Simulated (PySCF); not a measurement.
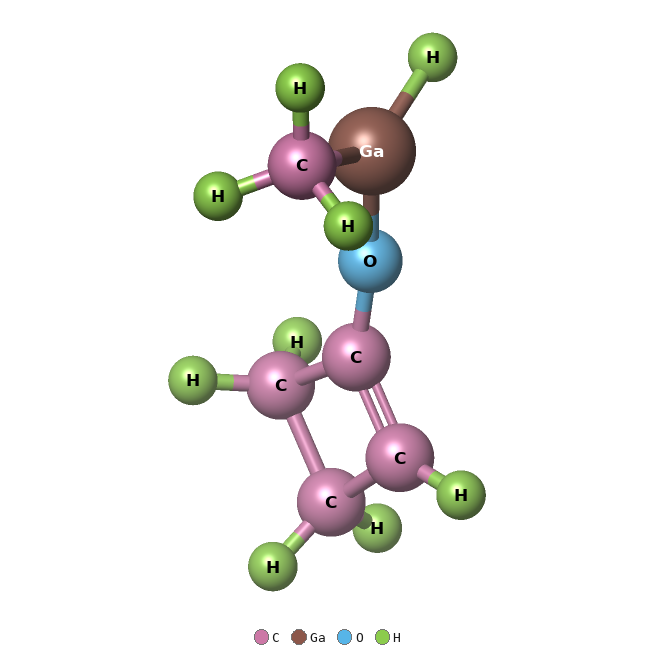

Computed geometry: GFN2-xTB optimisation. No frequency run is at hand to confirm it as a minimum. Level of theory: B3LYP/def2-SVPD, gas phase (PySCF 2.14.0). Excitations: vertical, linear response.

What does the calculation give?

The species is C5H9GaO (`[CH3][GaH][O]C1=CCC1`).
- dipole moment: 1.84 D
- HOMO energy (Kohn–Sham orbital): −5.83 eV
- LUMO energy (Kohn–Sham orbital): −1.23 eV
- HOMO–LUMO gap: 4.59 eV
- mean static polarisability: 94.4 bohr³
- lowest vertical singlet excitation: 3.77 eV
- its oscillator strength: 0.010
- brightest of the 8 lowest singlets: 6.11 eV
- its oscillator strength: 0.09

The geometry is semi-empirical. Around Ga such bond lengths and angles can be off by a tenth of an ångström or more and by several degrees, and values that hang on the shape move with them.

The TDDFT B3LYP/def2-SVPD run behind this (16 atoms in its input) took 74 s of wall time on one thread of Arm Neoverse N1, with a peak memory of 0.88 GiB. The host was shared with other jobs.
